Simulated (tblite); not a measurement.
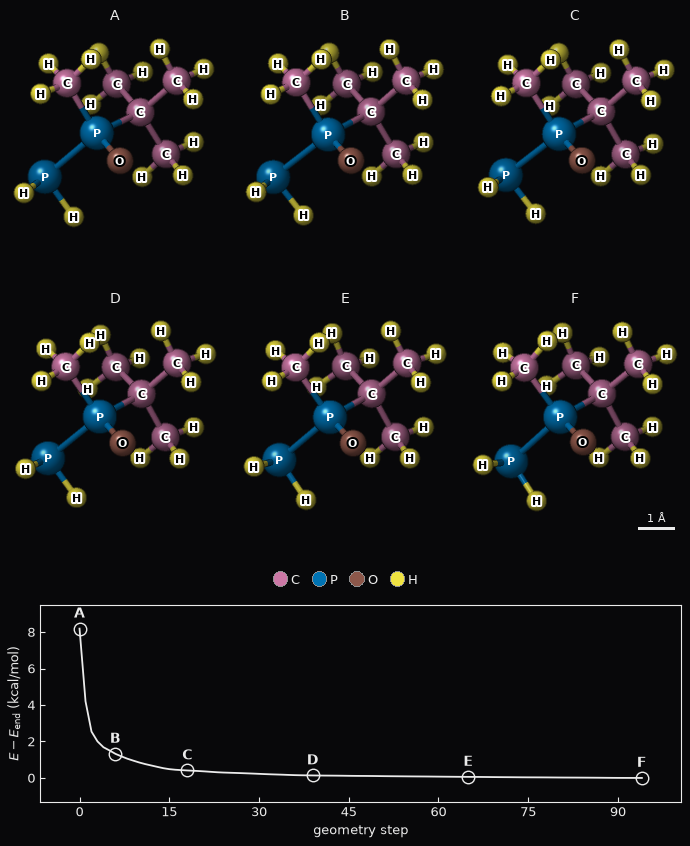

Frames of a relaxation of C5H14OP2, marked on the history of the run. A ball-and-stick model, seen at a tilt.

Theory: tblite, GFN2-xTB geometry optimisation, gas phase. 

Q: Describe the path.

A: The atom that moves furthest after the best rigid fit is an H atom (0.40 Å). By element the largest moves are H 0.40 Å, P 0.26 Å, O 0.11 Å, C 0.09 Å. Among the contacts that change: C–P 1.777 → 1.840 Å, P–P 2.147 → 2.201 Å, O–P 1.516 → 1.472 Å, C–P 1.837 → 1.869 Å. Among the angles between lasting bonds that change: P–P–H 96.9° → 89.3°, P–P–H 96.9° → 90.1°, C–P–P 111.5° → 105.0°. The energy falls by 8.19 kcal/mol in 94 geometry steps. The run took 1.5 s on 1 thread of Arm Neoverse N1, on a shared host. From step 0 to 6: a P atom moves most (0.09 Å), energy −6.86 kcal/mol. From step 6 to 18: an H atom moves most (0.15 Å), energy −0.91 kcal/mol. From step 18 to 39: an H atom moves most (0.15 Å), energy −0.27 kcal/mol. From step 39 to 65: an H atom moves most (0.13 Å), energy −0.08 kcal/mol. From step 65 to 94: an H atom moves most (0.12 Å), energy −0.06 kcal/mol.
